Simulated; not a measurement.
**Geometry relaxation of CoO (part 1 of 3)**

System: CoO (20 atoms in the cell).
Method: DFT r2SCAN, scalar-relativistic, plane waves, PAW.

The structure was built on a prototype by a generator; it need not be a known phase. The run did not end well. It belongs to a series of runs on one base structure; here: stacking ABCBCABABC.

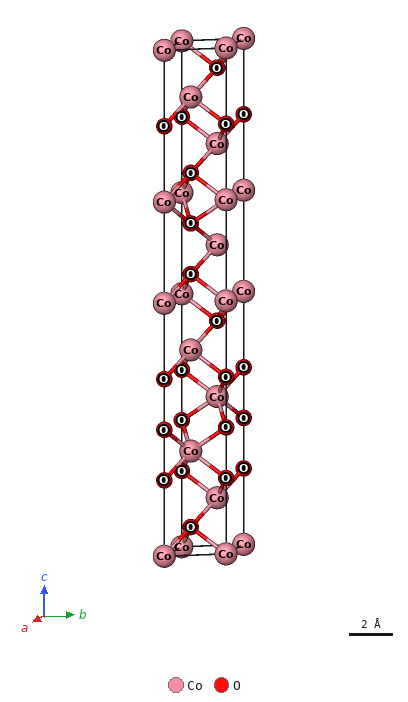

Fig. 1: The input geometry (ball-and-stick view of the cell of the calculation, seen slightly off an axis).

**What the run reported**

```csv
quantity,value
outcome,stopped at the time limit
space group (tolerance 0.01 Å),P-3m1 (164)
hardware,"2 threads of Arm Neoverse V1, 24 GiB of memory available, shared host"
wall time,11 min (CPU time 21 min)
peak memory,2.3 GiB
```

The run was cut off by its time limit, so the output is incomplete. The electronic state found may not be the lowest one.

**The input**
```yaml
crystal:
  lattice:
    - [3.0209379366, 0.0, 0.0]
    - [-1.5104689683, 2.6162089964, 0.0]
    - [0.0, 0.0, 24.284166419]
  atoms:
    - { symbol: Co, position: [0.0, 0.0, 0.0], spin: 2.86 }
    - { symbol: O, position: [0.6666666667, 0.3333333333, 0.05], spin: 0.3 }
    - { symbol: Co, position: [0.3333333333, 0.6666666667, 0.1], spin: 2.86 }
    - { symbol: O, position: [0.0, 0.0, 0.15], spin: 0.3 }
    - { symbol: Co, position: [0.6666666667, 0.3333333333, 0.2], spin: 2.86 }
    - { symbol: O, position: [0.0, 0.0, 0.25], spin: 0.3 }
    - { symbol: Co, position: [0.3333333333, 0.6666666667, 0.3], spin: 2.86 }
    - { symbol: O, position: [0.0, 0.0, 0.35], spin: 0.3 }
    - { symbol: Co, position: [0.6666666667, 0.3333333333, 0.4], spin: 2.86 }
    - { symbol: O, position: [0.3333333333, 0.6666666667, 0.45], spin: 0.3 }
    - { symbol: Co, position: [0.0, 0.0, 0.5], spin: 2.86 }
    - { symbol: O, position: [0.6666666667, 0.3333333333, 0.55], spin: 0.3 }
    - { symbol: Co, position: [0.3333333333, 0.6666666667, 0.6], spin: 2.86 }
    - { symbol: O, position: [0.6666666667, 0.3333333333, 0.65], spin: 0.3 }
    - { symbol: Co, position: [0.0, 0.0, 0.7], spin: 2.86 }
    - { symbol: O, position: [0.6666666667, 0.3333333333, 0.75], spin: 0.3 }
    - { symbol: Co, position: [0.3333333333, 0.6666666667, 0.8], spin: 2.86 }
    - { symbol: O, position: [0.0, 0.0, 0.85], spin: 0.3 }
    - { symbol: Co, position: [0.6666666667, 0.3333333333, 0.9], spin: 2.86 }
    - { symbol: O, position: [0.3333333333, 0.6666666667, 0.95], spin: 0.3 }
basis:
  ecutwfc: 500
kpoints:
  mp_grid: { grid: [12, 12, 2] }
hamiltonian:
  xc: r2scan
scf:
  occupations: { method: gaussian, width: 0.02 }
  lower_state_search: "off"
output:
  forces: true
  stress: true
  eigenvalues: true
  populations: true
magnetization:
  spin_polarized: true
relax:
  adjacent_minimum: "off"
  f_tol: 0.01
  max_steps: 45
  cell: { stress_tol: 0.05 }
```

Launch command:
```bash
dft run input.yaml --threads 2 --pin off --max-ram 5120MiB --backend cpu --events-out ev --progress --plain --runs-dir out
```

**What the program printed**
```
Engine: dft, aarch64-unknown-linux-gnu
Pseudopotentials: kind: paw
Pseudopotential: Co, paw, valence charge 17, recommended cutoff 500 eV (meta_gga), Co.paw
Pseudopotential: O, paw, valence charge 6, recommended cutoff 500 eV (meta_gga), O.paw
Functional definition: r2SCAN
  parameter k0 = 0.174
  parameter k1 = 0.065
  parameter a1 = 4.9479
  exchange = r2scan_x(k0 = k0, k1 = k1, a1 = a1)
  correlation = r2scan_c
Crystal: 20 atoms, lattice volume = 191.928 Å³
Basis set: ecut = 500 eV, 4949 PW (Γ), exchange–correlation on 96×96×720 points (64 copies of the dense FFT grid, shifted against one another)
Bands: 157, of which v1, the nominal top of the filled ones, is band 115 counted from 1 (114 counted from 0)
Symmetry: 12 space group operations
Space group: P-3m1 (ITA 164), of the structure as read, at distance tolerance 5.8e-5 Å
Magnetic group: BNS 164.85 (UNI 1315), of the structure as read, at distance tolerance 5.8e-5 Å
k-points: 38 of 288
Non-local potential: Co, projectors of the file, l = 0: 3, l = 1: 2, l = 2: 3, l = 3: 1
Non-local potential: O, projectors of the file, l = 0: 2, l = 1: 2, l = 2: 1
PAW form: soft (Blöchl's): semilocal exchange-correlation on the pseudo side does not see the compensation charge
PAW frozen core: Co, regenerated for the run's functional (the file was generated under x = pbe(κ = 0.804, μ = 0.2195149727645171), c = pbe(β = 0.06672455060314922))
PAW frozen core: O, regenerated for the run's functional (the file was generated under x = pbe(κ = 0.804, μ = 0.2195149727645171), c = pbe(β = 0.06672455060314922))
PAW one-centre angular grid: Co, 590 points (default); XC on 160 Gauss nodes
PAW one-centre angular grid: O, 302 points (default); XC on 160 Gauss nodes
Initial density: superposition of atomic densities (chi_scale 0.1, normalization cell, long waves kept (reshape's long-wave potential 0.00 eV rms))
Starting moments: Σ|m| = 31.6 μB on 20 of 20 sites
Initial wavefunctions: pseudopotential atomic-orbital guess
Functional: x = r2scan, c = r2scan; τ floored in thin density (d = 2e-4 eV/Å³)
```
